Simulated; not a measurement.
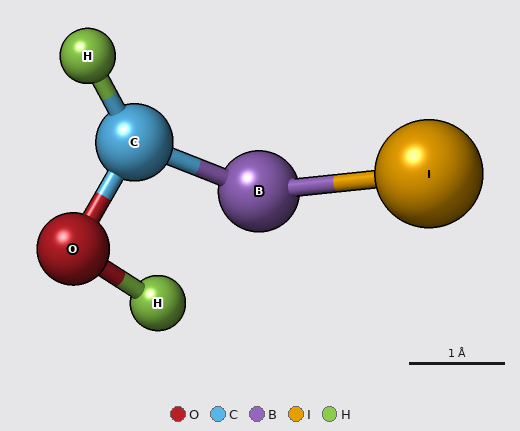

Fig. 1: The starting structure (ball-and-stick view, seen at a tilt). Bond lengths as drawn: B–C 1.52 Å, B–I 2.13 Å, C–H 1.11 Å, C–O 1.31 Å and H–O 1.24 Å.

## Molecular dynamics of CH2BIO (part 1 of 3)

- system: CH2BIO
- method: RKS PBE/def2-SVP

It belongs to a series of runs on one base structure; here: dynamics from the highest image of the converged band.

**Log**
```
Engine: dft, aarch64-unknown-linux-gnu
Functional definition: PBE
  parameter kappa = 0.804
  parameter beta = 0.06672455060314922
  exchange = pbe_x(kappa = kappa, mu = beta*pi^2/3)
  correlation = pbe_c(beta = beta)
887 factors; their error is unknown
mean field evaluation 1: about -11871.3957 eV, gradient 6.1e1 eV
mean field evaluation 2: about -11778.2700 eV, gradient 1.9e2 eV
mean field evaluation 4: about -11876.7688 eV, gradient 5.3e1 eV
mean field evaluation 8: about -11882.5614 eV, gradient 4.8e-1 eV
mean field evaluation 16: about -11882.5366 eV, gradient 6.7e-4 eV
mean field -11882.53664011 eV, -436.6751672515 hartree, gradient 7.1e-5 eV, S^2 0.000000; 1 other end points of the search recorded, 0 dependent functions left out
the calculation of the forces begins
reference -11882.53666759 eV, -436.6751682613 hartree; 23, 23 occupied and 55, 55 virtual orbitals, 887 factors
md step     0: t =     0.00 fs  T =   300.0 K  F+E_penalty+E_count = -11882.53664011 eV  E_kin = 0.155112 eV  conserved = -11882.38152811 eV  (43 SCF iters)
these checks for a lower state are left out or cut short: starts, cluster_reference, orbital_swaps, neighbouring_geometries, increment
887 factors; their error is unknown
mean field -11882.53508658 eV, -436.6751101602 hartree, gradient 2.6e-5 eV, S^2 0.000000; 0 other end points of the search recorded, 0 dependent functions left out
the calculation of the forces begins
reference -11882.53511407 eV, -436.6751111706 hartree; 23, 23 occupied and 55, 55 virtual orbitals, 887 factors
md step     1: t =     0.50 fs  T =   297.0 K  F+E_penalty+E_count = -11882.53508658 eV  E_kin = 0.153569 eV  conserved = -11882.38151723 eV  (35 SCF iters)
[... from here on the SCF iterations and repeated set-up lines of each step are left out, up to the last step ...]
md step     2: t =     1.00 fs  T =   287.9 K  F+E_penalty+E_count = -11882.53037216 eV  E_kin = 0.148881 eV  conserved = -11882.38149123 eV  (34 SCF iters)
md step     3: t =     1.50 fs  T =   273.6 K  F+E_penalty+E_count = -11882.52289989 eV  E_kin = 0.141447 eV  conserved = -11882.38145252 eV  (35 SCF iters)
md step     4: t =     2.00 fs  T =   255.1 K  F+E_penalty+E_count = -11882.51327828 eV  E_kin = 0.131874 eV  conserved = -11882.38140406 eV  (35 SCF iters)
md step     5: t =     2.50 fs  T =   233.9 K  F+E_penalty+E_count = -11882.50227540 eV  E_kin = 0.120927 eV  conserved = -11882.38134877 eV  (34 SCF iters)
md step     6: t =     3.00 fs  T =   211.7 K  F+E_penalty+E_count = -11882.49076916 eV  E_kin = 0.109479 eV  conserved = -11882.38128998 eV  (35 SCF iters)
md step     7: t =     3.50 fs  T =   190.4 K  F+E_penalty+E_count = -11882.47969578 eV  E_kin = 0.098465 eV  conserved = -11882.38123072 eV  (35 SCF iters)
md step     8: t =     4.00 fs  T =   171.8 K  F+E_penalty+E_count = -11882.47000185 eV  E_kin = 0.088828 eV  conserved = -11882.38117360 eV  (33 SCF iters)
md step     9: t =     4.50 fs  T =   157.6 K  F+E_penalty+E_count = -11882.46260283 eV  E_kin = 0.081482 eV  conserved = -11882.38112061 eV  (35 SCF iters)
md step    10: t =     5.00 fs  T =   149.5 K  F+E_penalty+E_count = -11882.45835232 eV  E_kin = 0.077279 eV  conserved = -11882.38107291 eV  (35 SCF iters)
md step    11: t =     5.50 fs  T =   148.9 K  F+E_penalty+E_count = -11882.45802583 eV  E_kin = 0.076995 eV  conserved = -11882.38103062 eV  (35 SCF iters)
md step    12: t =     6.00 fs  T =   157.3 K  F+E_penalty+E_count = -11882.46232149 eV  E_kin = 0.081328 eV  conserved = -11882.38099314 eV  (35 SCF iters)
md step    13: t =     6.50 fs  T =   175.8 K  F+E_penalty+E_count = -11882.47187438 eV  E_kin = 0.090915 eV  conserved = -11882.38095985 eV  (33 SCF iters)
md step    14: t =     7.00 fs  T =   205.7 K  F+E_penalty+E_count = -11882.48727346 eV  E_kin = 0.106342 eV  conserved = -11882.38093177 eV  (33 SCF iters)
md step    15: t =     7.50 fs  T =   247.8 K  F+E_penalty+E_count = -11882.50905662 eV  E_kin = 0.128142 eV  conserved = -11882.38091420 eV  (33 SCF iters)
md step    16: t =     8.00 fs  T =   303.1 K  F+E_penalty+E_count = -11882.53764463 eV  E_kin = 0.156724 eV  conserved = -11882.38092021 eV  (32 SCF iters)
md step    17: t =     8.50 fs  T =   371.7 K  F+E_penalty+E_count = -11882.57316196 eV  E_kin = 0.192188 eV  conserved = -11882.38097374 eV  (32 SCF iters)
md step    18: t =     9.00 fs  T =   452.6 K  F+E_penalty+E_count = -11882.61509896 eV  E_kin = 0.233990 eV  conserved = -11882.38110938 eV  (34 SCF iters)
md step    19: t =     9.50 fs  T =   542.4 K  F+E_penalty+E_count = -11882.66182398 eV  E_kin = 0.280462 eV  conserved = -11882.38136222 eV  (34 SCF iters)
md step    20: t =    10.00 fs  T =   635.1 K  F+E_penalty+E_count = -11882.71009931 eV  E_kin = 0.328359 eV  conserved = -11882.38174048 eV  (35 SCF iters)
md step    21: t =    10.50 fs  T =   721.1 K  F+E_penalty+E_count = -11882.75500095 eV  E_kin = 0.372819 eV  conserved = -11882.38218214 eV  (35 SCF iters)
md step    22: t =    11.00 fs  T =   789.8 K  F+E_penalty+E_count = -11882.79085588 eV  E_kin = 0.408334 eV  conserved = -11882.38252183 eV  (33 SCF iters)
md step    23: t =    11.50 fs  T =   833.7 K  F+E_penalty+E_count = -11882.81360802 eV  E_kin = 0.431075 eV  conserved = -11882.38253318 eV  (31 SCF iters)
md step    24: t =    12.00 fs  T =   854.5 K  F+E_penalty+E_count = -11882.82391691 eV  E_kin = 0.441818 eV  conserved = -11882.38209938 eV  (32 SCF iters)
md step    25: t =    12.50 fs  T =   864.7 K  F+E_penalty+E_count = -11882.82853559 eV  E_kin = 0.447107 eV  conserved = -11882.38142869 eV  (32 SCF iters)
md step    26: t =    13.00 fs  T =   882.2 K  F+E_penalty+E_count = -11882.83714754 eV  E_kin = 0.456128 eV  conserved = -11882.38101959 eV  (33 SCF iters)
md step    27: t =    13.50 fs  T =   917.1 K  F+E_penalty+E_count = -11882.85542700 eV  E_kin = 0.474196 eV  conserved = -11882.38123136 eV  (32 SCF iters)
md step    28: t =    14.00 fs  T =   963.8 K  F+E_penalty+E_count = -11882.88023250 eV  E_kin = 0.498338 eV  conserved = -11882.38189421 eV  (33 SCF iters)
md step    29: t =    14.50 fs  T =  1004.9 K  F+E_penalty+E_count = -11882.90206932 eV  E_kin = 0.519584 eV  conserved = -11882.38248555 eV  (32 SCF iters)
md step    30: t =    15.00 fs  T =  1024.8 K  F+E_penalty+E_count = -11882.91246513 eV  E_kin = 0.529838 eV  conserved = -11882.38262737 eV  (32 SCF iters)
md step    31: t =    15.50 fs  T =  1019.6 K  F+E_penalty+E_count = -11882.90949972 eV  E_kin = 0.527190 eV  conserved = -11882.38230998 eV  (32 SCF iters)
md step    32: t =    16.00 fs  T =   998.8 K  F+E_penalty+E_count = -11882.89816037 eV  E_kin = 0.516408 eV  conserved = -11882.38175269 eV  (32 SCF iters)
md step    33: t =    16.50 fs  T =   978.7 K  F+E_penalty+E_count = -11882.88720672 eV  E_kin = 0.506011 eV  conserved = -11882.38119586 eV  (32 SCF iters)
md step    34: t =    17.00 fs  T =   976.1 K  F+E_penalty+E_count = -11882.88549339 eV  E_kin = 0.504689 eV  conserved = -11882.38080431 eV  (32 SCF iters)
md step    35: t =    17.50 fs  T =  1003.1 K  F+E_penalty+E_count = -11882.89931074 eV  E_kin = 0.518645 eV  conserved = -11882.38066524 eV  (32 SCF iters)
md step    36: t =    18.00 fs  T =  1063.9 K  F+E_penalty+E_count = -11882.93091200 eV  E_kin = 0.550096 eV  conserved = -11882.38081574 eV  (30 SCF iters)
md step    37: t =    18.50 fs  T =  1154.0 K  F+E_penalty+E_count = -11882.97789783 eV  E_kin = 0.596642 eV  conserved = -11882.38125615 eV  (31 SCF iters)
md step    38: t =    19.00 fs  T =  1259.8 K  F+E_penalty+E_count = -11883.03329918 eV  E_kin = 0.651368 eV  conserved = -11882.38193074 eV  (31 SCF iters)
md step    39: t =    19.50 fs  T =  1361.6 K  F+E_penalty+E_count = -11883.08666825 eV  E_kin = 0.703993 eV  conserved = -11882.38267541 eV  (31 SCF iters)
md step    40: t =    20.00 fs  T =  1438.5 K  F+E_penalty+E_count = -11883.12690929 eV  E_kin = 0.743738 eV  conserved = -11882.38317153 eV  (31 SCF iters)
md step    41: t =    20.50 fs  T =  1478.2 K  F+E_penalty+E_count = -11883.14732492 eV  E_kin = 0.764304 eV  conserved = -11882.38302053 eV  (31 SCF iters)
md step    42: t =    21.00 fs  T =  1488.0 K  F+E_penalty+E_count = -11883.15141571 eV  E_kin = 0.769353 eV  conserved = -11882.38206263 eV  (31 SCF iters)
md step    43: t =    21.50 fs  T =  1496.5 K  F+E_penalty+E_count = -11883.15456152 eV  E_kin = 0.773776 eV  conserved = -11882.38078544 eV  (31 SCF iters)
md step    44: t =    22.00 fs  T =  1539.5 K  F+E_penalty+E_count = -11883.17618459 eV  E_kin = 0.796001 eV  conserved = -11882.38018369 eV  (30 SCF iters)
md step    45: t =    22.50 fs  T =  1633.2 K  F+E_penalty+E_count = -11883.22522112 eV  E_kin = 0.844412 eV  conserved = -11882.38080962 eV  (30 SCF iters)
md step    46: t =    23.00 fs  T =  1760.4 K  F+E_penalty+E_count = -11883.29231382 eV  E_kin = 0.910185 eV  conserved = -11882.38212866 eV  (30 SCF iters)
md step    47: t =    23.50 fs  T =  1884.3 K  F+E_penalty+E_count = -11883.35738523 eV  E_kin = 0.974235 eV  conserved = -11882.38315022 eV  (29 SCF iters)
md step    48: t =    24.00 fs  T =  1974.1 K  F+E_penalty+E_count = -11883.40409528 eV  E_kin = 1.020713 eV  conserved = -11882.38338194 eV  (29 SCF iters)
md step    49: t =    24.50 fs  T =  2020.7 K  F+E_penalty+E_count = -11883.42773485 eV  E_kin = 1.044758 eV  conserved = -11882.38297699 eV  (30 SCF iters)
md step    50: t =    25.00 fs  T =  2033.3 K  F+E_penalty+E_count = -11883.43364113 eV  E_kin = 1.051314 eV  conserved = -11882.38232736 eV  (29 SCF iters)
md step    51: t =    25.50 fs  T =  2030.3 K  F+E_penalty+E_count = -11883.43150891 eV  E_kin = 1.049765 eV  conserved = -11882.38174417 eV  (29 SCF iters)
md step    52: t =    26.00 fs  T =  2029.0 K  F+E_penalty+E_count = -11883.43047202 eV  E_kin = 1.049089 eV  conserved = -11882.38138314 eV  (29 SCF iters)
md step    53: t =    26.50 fs  T =  2040.6 K  F+E_penalty+E_count = -11883.43639409 eV  E_kin = 1.055098 eV  conserved = -11882.38129653 eV  (30 SCF iters)
md step    54: t =    27.00 fs  T =  2068.2 K  F+E_penalty+E_count = -11883.45082166 eV  E_kin = 1.069331 eV  conserved = -11882.38149059 eV  (30 SCF iters)
md step    55: t =    27.50 fs  T =  2105.9 K  F+E_penalty+E_count = -11883.47079286 eV  E_kin = 1.088843 eV  conserved = -11882.38194977 eV  (31 SCF iters)
md step    56: t =    28.00 fs  T =  2140.1 K  F+E_penalty+E_count = -11883.48915323 eV  E_kin = 1.106537 eV  conserved = -11882.38261661 eV  (31 SCF iters)
md step    57: t =    28.50 fs  T =  2151.3 K  F+E_penalty+E_count = -11883.49565577 eV  E_kin = 1.112315 eV  conserved = -11882.38334068 eV  (32 SCF iters)
md step    58: t =    29.00 fs  T =  2119.3 K  F+E_penalty+E_count = -11883.47957281 eV  E_kin = 1.095744 eV  conserved = -11882.38382832 eV  (31 SCF iters)
md step    59: t =    29.50 fs  T =  2032.1 K  F+E_penalty+E_count = -11883.43437250 eV  E_kin = 1.050675 eV  conserved = -11882.38369750 eV  (31 SCF iters)
md step    60: t =    30.00 fs  T =  1896.5 K  F+E_penalty+E_count = -11883.36333774 eV  E_kin = 0.980586 eV  conserved = -11882.38275200 eV  (30 SCF iters)
md step    61: t =    30.50 fs  T =  1741.7 K  F+E_penalty+E_count = -11883.28190564 eV  E_kin = 0.900539 eV  conserved = -11882.38136626 eV  (32 SCF iters)
md step    62: t =    31.00 fs  T =  1607.3 K  F+E_penalty+E_count = -11883.21150131 eV  E_kin = 0.831054 eV  conserved = -11882.38044682 eV  (32 SCF iters)
md step    63: t =    31.50 fs  T =  1519.2 K  F+E_penalty+E_count = -11883.16614332 eV  E_kin = 0.785505 eV  conserved = -11882.38063809 eV  (32 SCF iters)
md step    64: t =    32.00 fs  T =  1472.9 K  F+E_penalty+E_count = -11883.14318053 eV  E_kin = 0.761557 eV  conserved = -11882.38162321 eV  (32 SCF iters)
md step    65: t =    32.50 fs  T =  1441.3 K  F+E_penalty+E_count = -11883.12770926 eV  E_kin = 0.745191 eV  conserved = -11882.38251856 eV  (32 SCF iters)
md step    66: t =    33.00 fs  T =  1397.7 K  F+E_penalty+E_count = -11883.10540694 eV  E_kin = 0.722646 eV  conserved = -11882.38276084 eV  (30 SCF iters)
md step    67: t =    33.50 fs  T =  1332.6 K  F+E_penalty+E_count = -11883.07137562 eV  E_kin = 0.688991 eV  conserved = -11882.38238490 eV  (31 SCF iters)
md step    68: t =    34.00 fs  T =  1254.5 K  F+E_penalty+E_count = -11883.03033616 eV  E_kin = 0.648615 eV  conserved = -11882.38172113 eV  (32 SCF iters)
md step    69: t =    34.50 fs  T =  1181.5 K  F+E_penalty+E_count = -11882.99197279 eV  E_kin = 0.610895 eV  conserved = -11882.38107737 eV  (31 SCF iters)
md step    70: t =    35.00 fs  T =  1132.4 K  F+E_penalty+E_count = -11882.96614455 eV  E_kin = 0.585514 eV  conserved = -11882.38063093 eV  (32 SCF iters)
md step    71: t =    35.50 fs  T =  1120.7 K  F+E_penalty+E_count = -11882.95988742 eV  E_kin = 0.579435 eV  conserved = -11882.38045222 eV  (31 SCF iters)
md step    72: t =    36.00 fs  T =  1151.8 K  F+E_penalty+E_count = -11882.97607555 eV  E_kin = 0.595520 eV  conserved = -11882.38055534 eV  (31 SCF iters)
md step    73: t =    36.50 fs  T =  1222.6 K  F+E_penalty+E_count = -11883.01306778 eV  E_kin = 0.632142 eV  conserved = -11882.38092601 eV  (31 SCF iters)
md step    74: t =    37.00 fs  T =  1321.8 K  F+E_penalty+E_count = -11883.06492228 eV  E_kin = 0.683404 eV  conserved = -11882.38151807 eV  (30 SCF iters)
md step    75: t =    37.50 fs  T =  1431.2 K  F+E_penalty+E_count = -11883.12222122 eV  E_kin = 0.740000 eV  conserved = -11882.38222161 eV  (31 SCF iters)
md step    76: t =    38.00 fs  T =  1530.1 K  F+E_penalty+E_count = -11883.17393346 eV  E_kin = 0.791105 eV  conserved = -11882.38282831 eV  (30 SCF iters)
md step    77: t =    38.50 fs  T =  1600.8 K  F+E_penalty+E_count = -11883.21072118 eV  E_kin = 0.827667 eV  conserved = -11882.38305408 eV  (30 SCF iters)
md step    78: t =    39.00 fs  T =  1637.1 K  F+E_penalty+E_count = -11883.22916074 eV  E_kin = 0.846458 eV  conserved = -11882.38270261 eV  (31 SCF iters)
md step    79: t =    39.50 fs  T =  1648.7 K  F+E_penalty+E_count = -11883.23436492 eV  E_kin = 0.852430 eV  conserved = -11882.38193479 eV  (30 SCF iters)
md step    80: t =    40.00 fs  T =  1655.5 K  F+E_penalty+E_count = -11883.23731122 eV  E_kin = 0.855976 eV  conserved = -11882.38133488 eV  (29 SCF iters)
md step    81: t =    40.50 fs  T =  1672.9 K  F+E_penalty+E_count = -11883.24641763 eV  E_kin = 0.864961 eV  conserved = -11882.38145684 eV  (31 SCF iters)
md step    82: t =    41.00 fs  T =  1697.4 K  F+E_penalty+E_count = -11883.25987585 eV  E_kin = 0.877643 eV  conserved = -11882.38223317 eV  (30 SCF iters)
md step    83: t =    41.50 fs  T =  1709.0 K  F+E_penalty+E_count = -11883.26665155 eV  E_kin = 0.883611 eV  conserved = -11882.38304097 eV  (30 SCF iters)
md step    84: t =    42.00 fs  T =  1686.3 K  F+E_penalty+E_count = -11883.25522700 eV  E_kin = 0.871892 eV  conserved = -11882.38333465 eV  (30 SCF iters)
md step    85: t =    42.50 fs  T =  1621.7 K  F+E_penalty+E_count = -11883.22152275 eV  E_kin = 0.838497 eV  conserved = -11882.38302582 eV  (30 SCF iters)
md step    86: t =    43.00 fs  T =  1524.3 K  F+E_penalty+E_count = -11883.17046642 eV  E_kin = 0.788112 eV  conserved = -11882.38235461 eV  (30 SCF iters)
md step    87: t =    43.50 fs  T =  1413.9 K  F+E_penalty+E_count = -11883.11263731 eV  E_kin = 0.731024 eV  conserved = -11882.38161349 eV  (31 SCF iters)
md step    88: t =    44.00 fs  T =  1312.9 K  F+E_penalty+E_count = -11883.05984458 eV  E_kin = 0.678839 eV  conserved = -11882.38100534 eV  (31 SCF iters)
md step    89: t =    44.50 fs  T =  1240.2 K  F+E_penalty+E_count = -11883.02187886 eV  E_kin = 0.641245 eV  conserved = -11882.38063365 eV  (31 SCF iters)
md step    90: t =    45.00 fs  T =  1207.3 K  F+E_penalty+E_count = -11883.00474429 eV  E_kin = 0.624201 eV  conserved = -11882.38054288 eV  (31 SCF iters)
md step    91: t =    45.50 fs  T =  1216.8 K  F+E_penalty+E_count = -11883.00986582 eV  E_kin = 0.629116 eV  conserved = -11882.38074997 eV  (31 SCF iters)
md step    92: t =    46.00 fs  T =  1262.1 K  F+E_penalty+E_count = -11883.03381980 eV  E_kin = 0.652571 eV  conserved = -11882.38124892 eV  (31 SCF iters)
md step    93: t =    46.50 fs  T =  1327.9 K  F+E_penalty+E_count = -11883.06853700 eV  E_kin = 0.686555 eV  conserved = -11882.38198196 eV  (31 SCF iters)
md step    94: t =    47.00 fs  T =  1391.9 K  F+E_penalty+E_count = -11883.10242670 eV  E_kin = 0.719647 eV  conserved = -11882.38277986 eV  (31 SCF iters)
md step    95: t =    47.50 fs  T =  1431.1 K  F+E_penalty+E_count = -11883.12324732 eV  E_kin = 0.739930 eV  conserved = -11882.38331771 eV  (31 SCF iters)
md step    96: t =    48.00 fs  T =  1431.2 K  F+E_penalty+E_count = -11883.12318888 eV  E_kin = 0.739990 eV  conserved = -11882.38319877 eV  (31 SCF iters)
```

Run time: the PBE/def2-SVP dynamics run behind this (6 atoms in its input) took 6.5 min of wall time on one thread of Arm Neoverse V1, with a peak memory of 0.14 GiB. Launch command: `dft run input.yaml --threads 1 --pin off --max-ram 2048MiB --backend cpu --events-out ev --progress --plain --runs-dir out`. The host was shared, and the program was a development build.
